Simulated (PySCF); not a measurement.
# AlHS: geometry relaxation

AlHS, computed with RKS PBE0-D4/def2-TZVP, density fitting (PySCF 2.14.0).

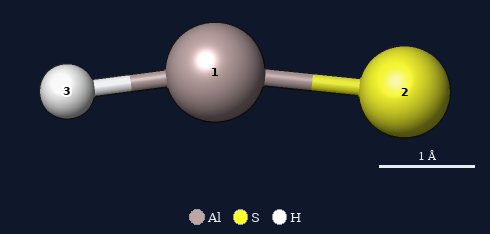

*The starting structure (ball-and-stick view, seen on its broad side; atoms are numbered from 1 in the order of the input). Sticks mark near contacts.*

Bond lengths as drawn: Al–H 1.57 Å and Al–S 2.01 Å.

**The input**
```python
import json, numpy as np
from pyscf import gto, scf, dft, mp, cc
EV, BOHR = 27.211386245988, 0.529177210903
mol = gto.M(atom="""
Al -1.432798 -1.074471 -0.791992
S -1.077242 -2.921290 -1.493528
H -2.054586 0.302895 -0.350659
""", basis="def2-tzvp", charge=0, spin=0, max_memory=7225, verbose=0)
def mean_field(mol, dm=None):
    mf = dft.RKS(mol, xc="pbe0").density_fit()
    mf.conv_tol = 1e-9; mf.grids.level = 4
    mf.kernel(dm0=dm)
    if not mf.converged: mf = mf.newton().run(mf.mo_coeff, mf.mo_occ)
    assert mf.converged
    return mf
def d4(mol):
    from pyscf.dispersion.dftd4 import DFTD4Dispersion
    real = gto.M(atom=[(mol.atom_pure_symbol(i), mol.atom_coord(i)) for i in range(3)], unit='B', charge=mol.charge, spin=None, basis='def2-svp', verbose=0)
    r = DFTD4Dispersion(real, xc="pbe0", atm=True).get_dispersion(grad=True); return r["energy"], r["gradient"]
def energy_and_gradient(mol, dm=None):
    mf = mean_field(mol, dm); e, g = d4(mol)
    return mf, (mf.e_tot + e) * EV, (mf.nuc_grad_method().kernel()[:3] + g) * EV / BOHR
out = {}
# rational-function steps on a BFGS-updated Hessian; the first Hessian (eV/A^2) comes from GFN2-xTB
H = np.load("h0.npy"); x = mol.atom_coords(unit="A").ravel(); dm = old = None; trust = 0.2; steps = []
for it in range(90):
    mol.set_geom_(x.reshape(-1, 3), unit="A"); mf, e, g = energy_and_gradient(mol, dm); g = g.ravel(); dm = mf.make_rdm1()
    print(f"relax step {it + 1}: E = {e:.6f} eV, largest force component {abs(g).max():.4f} eV/A", flush=True); steps.append([e, x.reshape(-1, 3).tolist(), (-g).reshape(-1, 3).tolist()])
    if abs(g).max() < 0.008: out['converged'] = True; break
    if old is not None:
        s, z = x - old[0], g - old[1]
        if s @ z > 1e-8: H = H + np.outer(z, z) / (s @ z) - np.outer(H @ s, H @ s) / (s @ H @ s)
        trust = max(0.03, trust / 2) if e > old[2] + 1e-4 else min(0.35, trust * 1.3)
    w, V = np.linalg.eigh(H); w = np.maximum(abs(w), 0.08); f = V.T @ g; M = np.diag(np.append(w, 0.0)); M[-1, :-1] = M[:-1, -1] = f
    dx = V @ (-f / (w - np.linalg.eigvalsh(M)[0])); big = np.linalg.norm(dx.reshape(-1, 3), axis=1).max(); dx *= min(1, trust / big)
    old = (x, g, e); x = x + dx
out.update(energy=e, forces=steps[-1][2], positions=steps[-1][1], steps=steps)
out['s2'] = mf.spin_square()[0]; out['nelec'] = mol.nelec
print(f"Total energy {out['energy']:.6f} eV, <S^2> {out['s2']:.4f}")
json.dump(out, open("out.json", "w"), default=float)
```

Launch command:
```bash
OMP_NUM_THREADS=4 python run.py
```

**What the program printed**
```
relax step 1: E = -17442.438534 eV, largest force component 0.3400 eV/A
relax step 2: E = -17442.476991 eV, largest force component 0.2124 eV/A
relax step 3: E = -17442.477560 eV, largest force component 0.1959 eV/A
relax step 4: E = -17442.425889 eV, largest force component 0.5754 eV/A
relax step 5: E = -17442.475876 eV, largest force component 0.2509 eV/A
relax step 6: E = -17442.421074 eV, largest force component 0.9792 eV/A
relax step 7: E = -17442.475882 eV, largest force component 0.2497 eV/A
relax step 8: E = -17442.478756 eV, largest force component 0.0490 eV/A
relax step 9: E = -17442.478823 eV, largest force component 0.0111 eV/A
relax step 10: E = -17442.478827 eV, largest force component 0.0014 eV/A
```

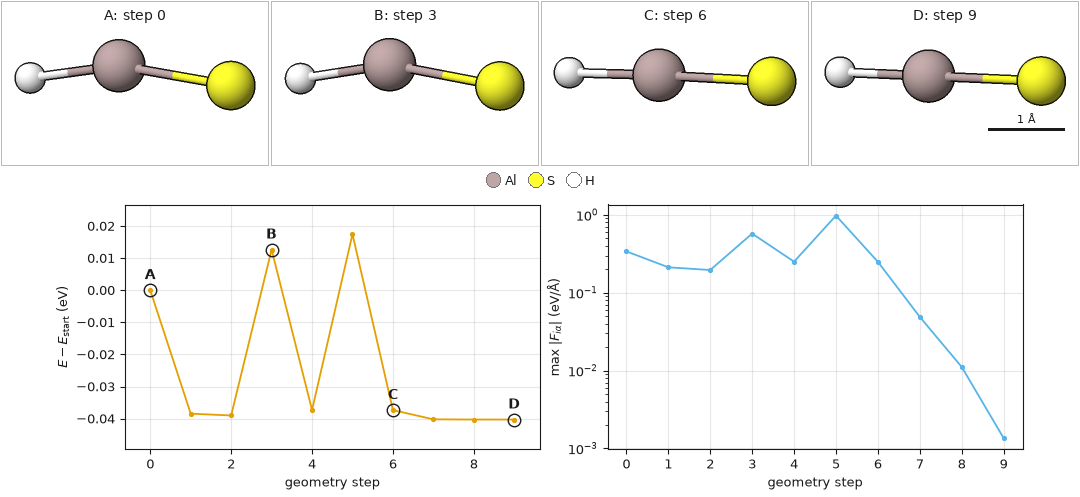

*Frames of the relaxation (ball-and-stick view, seen at a tilt) above the curves, on which the letters mark them (the first geometry is step 0 here and step 1 in the log).*

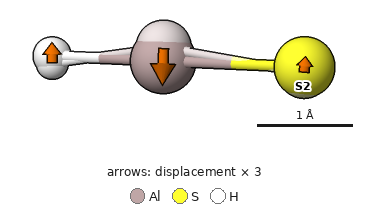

*Start (faint) and end (solid) with the displacements as orange arrows, magnified 3 times (ball-and-stick view, seen at a tilt). The two geometries are laid on each other by the best rigid fit.*

The energy falls by 0.040 eV in 9 geometry steps. The largest force component goes from 0.34 to 0.0014 eV/Å. The largest move after the best rigid fit is that of Al1, 0.14 Å. By element the largest moves are Al 0.14 Å, H 0.08 Å, S 0.06 Å. Distances before and after: Al1–S2 2.007 → 1.999 Å, Al1–H3 1.574 → 1.569 Å. Among the angles that change: S2–Al1–H3 166.6° → 180.0°. (Atoms are counted from 1 in the order of the input.)

```
Total energy -17442.478827 eV, <S^2> 0.0000
```

**Trajectory as extended XYZ (Å, eV, eV/Å), 10 frames, from step=1 to step=10**
```
3
Properties=species:S:1:pos:R:3:forces:R:3 step=1 energy=-17442.43853
Al   -1.4328   -1.0745   -0.7920   -0.3400  -0.2064  -0.1656
S    -1.0772   -2.9213   -1.4935    0.1255   0.1969   0.1126
H    -2.0546    0.3029   -0.3507    0.2147   0.0091   0.0532
3
Properties=species:S:1:pos:R:3:forces:R:3 step=2 energy=-17442.47699
Al   -1.5463   -1.0985   -0.8282   -0.0063  -0.1259  -0.0533
S    -1.0225   -2.9236   -1.4801   -0.0437   0.2124   0.0791
H    -1.9943    0.3273   -0.3264    0.0496  -0.0863  -0.0260
3
Properties=species:S:1:pos:R:3:forces:R:3 step=3 energy=-17442.47756
Al   -1.5547   -1.1098   -0.8155   -0.0445   0.1959   0.0179
S    -1.0956   -2.9241   -1.5083    0.0182  -0.0795  -0.0068
H    -1.9173    0.3410   -0.3125    0.0265  -0.1163  -0.0110
3
Properties=species:S:1:pos:R:3:forces:R:3 step=4 energy=-17442.42589
Al   -1.5435   -1.0499   -0.9717   -0.1231   0.3890   0.5754
S    -1.1909   -2.9379   -1.4656    0.0908  -0.3755  -0.2939
H    -1.8399    0.2989   -0.2012    0.0321  -0.0134  -0.2816
3
Properties=species:S:1:pos:R:3:forces:R:3 step=5 energy=-17442.47588
Al   -1.5583   -1.0915   -0.8398    0.0318  -0.1336  -0.0224
S    -1.0896   -2.9221   -1.4753    0.0312  -0.1171  -0.0533
H    -1.9234    0.3241   -0.3219   -0.0631   0.2509   0.0756
3
Properties=species:S:1:pos:R:3:forces:R:3 step=6 energy=-17442.42107
Al   -1.5334   -1.1376   -0.7808   -0.1089   0.5519  -0.0278
S    -1.2427   -2.9684   -1.5801   -0.0623   0.4270   0.2593
H    -1.7938    0.4164   -0.2762    0.1709  -0.9792  -0.2318
3
Properties=species:S:1:pos:R:3:forces:R:3 step=7 energy=-17442.47588
Al   -1.5469   -1.1072   -0.8216   -0.0605   0.2337   0.0505
S    -1.1553   -2.9391   -1.5204    0.0009   0.0159   0.0211
H    -1.8688    0.3571   -0.2955    0.0599  -0.2497  -0.0713
3
Properties=species:S:1:pos:R:3:forces:R:3 step=8 energy=-17442.47876
Al   -1.5503   -1.0993   -0.8278   -0.0053   0.0308   0.0079
S    -1.1573   -2.9343   -1.5096    0.0102  -0.0490  -0.0163
H    -1.8579    0.3429   -0.2954   -0.0046   0.0180   0.0087
3
Properties=species:S:1:pos:R:3:forces:R:3 step=9 energy=-17442.47882
Al   -1.5483   -1.0992   -0.8281   -0.0042   0.0111   0.0036
S    -1.1533   -2.9379   -1.5033    0.0033  -0.0106  -0.0034
H    -1.8604    0.3447   -0.2983    0.0012  -0.0006   0.0001
3
Properties=species:S:1:pos:R:3:forces:R:3 step=10 energy=-17442.47883
Al   -1.5477   -1.0994   -0.8270    0.0000  -0.0007  -0.0003
S    -1.1493   -2.9389   -1.4994    0.0000   0.0014   0.0008
H    -1.8608    0.3450   -0.2990    0.0003  -0.0007  -0.0002
```

**Key numbers**

- outcome: converged
- total energy: −17442.4788 eV
- largest force (length of the vector) at the end: 0.002 eV/Å
- hardware: 4 threads of AMD EPYC, 23 GiB of memory available, shared host
- wall time: 13 s (CPU time 44 s)
- peak memory: 0.79 GiB
